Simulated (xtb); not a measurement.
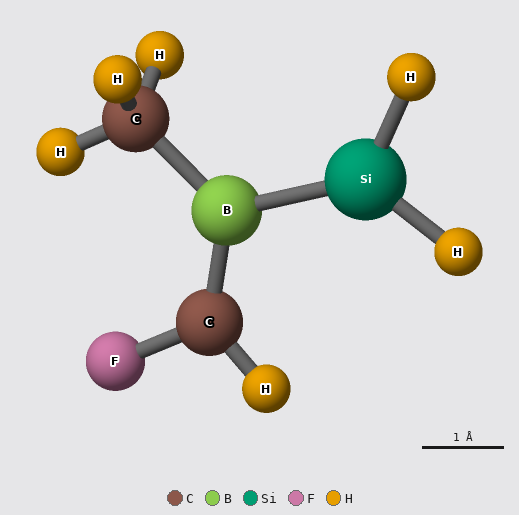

Fig. 1: The structure as given in the input (ball-and-stick view, seen at a tilt). Bond lengths as drawn: B–C 1.46 to 1.61 Å, B–Si 1.90 Å, C–F 1.36 Å, C–H 1.09 Å and H–Si 1.48 Å.

## Ts calculation of C2H6BFSi (part 1 of 2)

C2H6BFSi, computed with GFN2-xTB (xtb 6.7.1).

The geometry was optimised with GFN2-xTB.

Log
```
* xtb version 6.7.1
   ID    Z sym.   atoms
    1    6 C      1, 4
    2    5 B      2
    3   14 Si     3
    4    9 F      5
    5    1 H      6-11

           -------------------------------------------------
          |                Calculation Setup                |
           -------------------------------------------------

          program call               : xtb geom.xyz --path b.xyz --input detailed.inp -P 1
          coordinate file            : geom.xyz
          omp threads                :                     1

           -------------------------------------------------
          |                 G F N 2 - x T B                 |
           -------------------------------------------------

      * Hamiltonian:
        H0-scaling (s, p, d)           1.850000    2.230000    2.230000
        zeta-weighting                 0.500000
      * Dispersion:
        s8                             2.700000
        a1                             0.520000
        a2                             5.000000
        s9                             5.000000
      * Repulsion:
        kExp                           1.500000    1.000000
        rExp                           1.000000
      * Coulomb:
        alpha                          2.000000
        third order                    shell-resolved
        anisotropic                    true
        a3                             3.000000
        a5                             4.000000
        cn-shift                       1.200000
        cn-exp                         4.000000
        max-rad                        5.000000

          ...................................................
          :                      SETUP                      :
          :.................................................:
          :  # basis functions                  32          :
          :  # atomic orbitals                  31          :
          :  # shells                           17          :
          :  # electrons                        28          :
          :  max. iterations                   250          :
          :  Hamiltonian                  GFN2-xTB          :
          :  restarted?                      false          :
          :  GBSA solvation                  false          :
          :  PC potential                    false          :
          :  electronic temp.          300.0000000     K    :
          :  accuracy                    1.0000000          :
          :  -> integral cutoff          0.2500000E+02      :
          :  -> integral neglect         0.1000000E-07      :
          :  -> SCF convergence          0.1000000E-05 Eh   :
          :  -> wf. convergence          0.1000000E-03 e    :
          :  Broyden damping             0.4000000          :
          :  net charge                          0          :
          :  unpaired electrons                  0          :
          ...................................................

 iter      E             dE          RMSdq      gap      omega  full diag
   1    -14.9596233 -0.149596E+02  0.900E+00    1.53       0.0  T
   2    -14.9067878  0.528355E-01  0.622E+00    1.42       1.0  T
   3    -14.9075409 -0.753117E-03  0.604E+00    3.09       1.0  T
   4    -15.0763908 -0.168850E+00  0.296E+00    2.00       1.0  T
   5    -15.0936961 -0.173053E-01  0.205E+00    1.52       1.0  T
   6    -15.1001969 -0.650084E-02  0.137E+00    1.66       1.0  T
   7    -15.1075940 -0.739709E-02  0.517E-01    1.32       1.0  T
   8    -15.1084640 -0.870003E-03  0.348E-01    1.47       1.0  T
   9    -15.1090840 -0.619917E-03  0.597E-02    1.43       1.0  T
  10    -15.1091101 -0.261005E-04  0.572E-02    1.42       1.0  T
  11    -15.1091284 -0.183727E-04  0.585E-03    1.42       5.2  T
  12    -15.1091280  0.452377E-06  0.995E-03    1.42       3.0  T
  13    -15.1091286 -0.603048E-06  0.371E-03    1.42       8.1  T
  14    -15.1091287 -0.857356E-07  0.143E-03    1.42      21.0  T
  15    -15.1091287 -0.126969E-07  0.269E-04    1.42     111.9  T
  16    -15.1091287 -0.258895E-09  0.114E-04    1.42     263.7  T

   *** convergence criteria satisfied after 16 iterations ***

         #    Occupation            Energy/Eh            Energy/eV
      -------------------------------------------------------------
         1        2.0000           -0.7690800             -20.9277
       ...           ...                  ...                  ...
         8        2.0000           -0.4465390             -12.1509
         9        2.0000           -0.4415470             -12.0151
        10        2.0000           -0.4399977             -11.9729
        11        2.0000           -0.4329302             -11.7806
        12        2.0000           -0.3905029             -10.6261
        13        2.0000           -0.3870721             -10.5328
        14        2.0000           -0.3354355              -9.1277 (HOMO)
        15                         -0.2833494              -7.7103 (LUMO)
        16                         -0.1953269              -5.3151
        17                         -0.1662763              -4.5246
        18                         -0.1536892              -4.1821
        19                         -0.1455690              -3.9611
       ...                                ...                  ...
        31                          0.8575392              23.3348
      -------------------------------------------------------------
                  HL-Gap            0.0520861 Eh            1.4173 eV
             Fermi-level           -0.3093924 Eh           -8.4190 eV

 SCC (total)                   0 d,  0 h,  0 min,  0.008 sec
 SCC setup                      ...        0 min,  0.000 sec (  1.225%)
 Dispersion                     ...        0 min,  0.000 sec (  0.608%)
 classical contributions        ...        0 min,  0.000 sec (  0.356%)
 integral evaluation            ...        0 min,  0.001 sec ( 13.190%)
 iterations                     ...        0 min,  0.004 sec ( 53.372%)
 molecular gradient             ...        0 min,  0.002 sec ( 29.948%)
 printout                       ...        0 min,  0.000 sec (  1.119%)

         :::::::::::::::::::::::::::::::::::::::::::::::::::::
         ::                     SUMMARY                     ::
         :::::::::::::::::::::::::::::::::::::::::::::::::::::
         :: total energy             -14.964628488333 Eh    ::
         :: gradient norm              0.000171377105 Eh/a0 ::
         :: HOMO-LUMO gap              1.417335702412 eV    ::
         ::.................................................::
         :: SCC energy               -15.109119399043 Eh    ::
         :: -> isotropic ES            0.047739583937 Eh    ::
         :: -> anisotropic ES          0.002507173556 Eh    ::
         :: -> anisotropic XC         -0.005893834808 Eh    ::
         :: -> dispersion             -0.006132470761 Eh    ::
         :: repulsion energy           0.144490910710 Eh    ::
         :: add. restraining           0.000000000000 Eh    ::
         :: total charge              -0.000000000000 e     ::
         :::::::::::::::::::::::::::::::::::::::::::::::::::::

           -------------------------------------------------
          |                Property Printout                |
           -------------------------------------------------

    * Orbital Energies and Occupations

         #    Occupation            Energy/Eh            Energy/eV
      -------------------------------------------------------------
         1        2.0000           -0.7690800             -20.9277
         2        2.0000           -0.7159616             -19.4823
         3        2.0000           -0.5553484             -15.1118
         4        2.0000           -0.5481587             -14.9162
         5        2.0000           -0.4968824             -13.5209
         6        2.0000           -0.4898056             -13.3283
         7        2.0000           -0.4745802             -12.9140
         8        2.0000           -0.4465390             -12.1509
         9        2.0000           -0.4415470             -12.0151
        10        2.0000           -0.4399977             -11.9729
        11        2.0000           -0.4329302             -11.7806
        12        2.0000           -0.3905029             -10.6261
        13        2.0000           -0.3870721             -10.5328
        14        2.0000           -0.3354355              -9.1277 (HOMO)
        15                         -0.2833494              -7.7103 (LUMO)
        16                         -0.1953269              -5.3151
        17                         -0.1662763              -4.5246
        18                         -0.1536892              -4.1821
        19                         -0.1455690              -3.9611
        20                         -0.1060505              -2.8858
        21                         -0.0239951              -0.6529
        22                          0.1051262               2.8606
        23                          0.1527521               4.1566
        24                          0.2261670               6.1543
        25                          0.2392154               6.5094
       ...                                ...                  ...
        31                          0.8575392              23.3348
      -------------------------------------------------------------
                  HL-Gap            0.0520861 Eh            1.4173 eV
             Fermi-level           -0.3093924 Eh           -8.4190 eV

     #   Z          covCN         q      C6AA      α(0)
     1   6 C        3.669    -0.169    24.080     7.035
     2   5 B        2.750     0.063    20.462     7.571
     3  14 Si       2.799     0.450   176.489    29.165
     4   6 C        2.634     0.012    27.729     8.614
     5   9 F        0.783    -0.249    11.752     4.049
     6   1 H        0.924     0.009     2.912     2.668
     7   1 H        0.925     0.032     2.563     2.504
     8   1 H        0.924     0.007     2.932     2.678
     9   1 H        0.914    -0.071     4.660     3.376
    10   1 H        0.915    -0.079     4.880     3.455
    11   1 H        0.925    -0.004     3.127     2.765

 Mol. C6AA /au·bohr⁶  :       1758.765934
 Mol. C8AA /au·bohr⁸  :      59916.537654
 Mol. α(0) /au        :         73.881134

Wiberg/Mayer (AO) data.
largest (>0.10) Wiberg bond orders for each atom

 ---------------------------------------------------------------------------
     #   Z sym  total        # sym  WBO       # sym  WBO       # sym  WBO
 ---------------------------------------------------------------------------
     1   6 C    3.973 --     7 H    0.986     8 H    0.981     6 H    0.980
                             2 B    0.976
     2   5 B    3.692 --     4 C    1.535     3 Si   1.033     1 C    0.976
     3  14 Si   3.295 --     2 B    1.033     9 H    0.915    10 H    0.913
                             4 C    0.314
     4   6 C    3.802 --     2 B    1.535    11 H    0.972     5 F    0.953
                             3 Si   0.314
     5   9 F    1.089 --     4 C    0.953
     6   1 H    1.000 --     1 C    0.980
     7   1 H    0.999 --     1 C    0.986
     8   1 H    1.000 --     1 C    0.981
     9   1 H    0.994 --     3 Si   0.915
    10   1 H    0.994 --     3 Si   0.913
    11   1 H    1.000 --     4 C    0.972
 ---------------------------------------------------------------------------

Topologies differ in total number of bonds
Writing topology from bond orders to xtbtopo.mol

molecular dipole:
                 x           y           z       tot (Debye)
 q only:        0.531      -1.422      -1.142
   full:        0.516      -1.392      -1.125       4.736
molecular quadrupole (traceless):
                xx          xy          yy          xz          yz          zz
 q only:        2.708      -0.233       1.684      -1.350      -2.842      -4.391
  q+dip:        2.251      -1.270       0.724       0.545      -3.237      -2.975
   full:        3.527       0.713       0.335      -0.256      -4.575      -3.862
```

The xtb run behind this (11 atoms in its input) took 0.94 s (wall time) on one thread of Intel Xeon 6975P-C (Granite Rapids). The command was `xtb geom.xyz --path b.xyz --input detailed.inp -P 1 | tee out.txt`. The host was shared with other jobs, which can slow a run.
